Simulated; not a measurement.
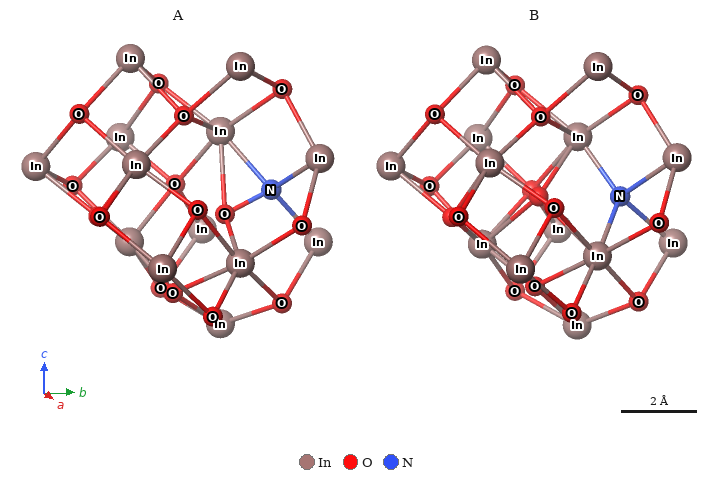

Two geometries of a defect cell of composition In32O48N (cell charge −1), drawn at one scale. One is the start of a relaxation, the other its converged end. Style: ball-and-stick. Shown: the atoms within 4.2 Å of the atom that moves most (axes of the cell of the calculation (origin shifted)), slightly off an axis.

The calculation used DFT, PBEsol, PAW, plane waves. Settings: plane-wave cutoff 420 eV; k-point mesh 1 × 1 × 1; mesh shifted by (0.25, 0.25, 0.25); no spin polarisation; atoms relaxed in a fixed cell; force threshold 0.03 eV/Å; at most 80 steps.

> Which of the two is the end point?

Structure A is the relaxed one. An O atom moves most: 1.28 Å along [0 2 −1]. Largest moves by element: O 1.28 Å, N 0.42 Å, In 0.28 Å. The cell stays as it was. Some distances before and after: In–O 2.409 → 3.499 Å, N–O 2.220 → 1.457 Å, In–N 2.167 → 2.839 Å, In–O 2.379 → 2.819 Å. Bonds break, among them: In–N (2.17 → 2.84 Å), In–O (2.41 → 3.50 Å). Bond angles that change, for instance: In–O–In 111.0° → 151.3°, O–In–O 117.7° → 84.5°, O–In–O 119.7° → 147.3°. Over 9 geometry steps the energy falls by 3.513 eV per cell of the calculation. The largest force component goes from 2.8 to 0.017 eV/Å.

Limits of the set-up: the cell is charged, on a uniform background, and energies carry no finite-size correction.

The PBEsol relaxation behind this (81 atoms in its input) took 14 s of wall time on one NVIDIA GB300 GPU, with 8 threads of Arm Neoverse V2. The command was `dft run in.yaml --threads 8 --pin off --max-ram 118750MiB --runs-dir r --events-out ev --progress --plain --backend cuda --devices 0,`. The host was shared with other jobs. The program was a development build.
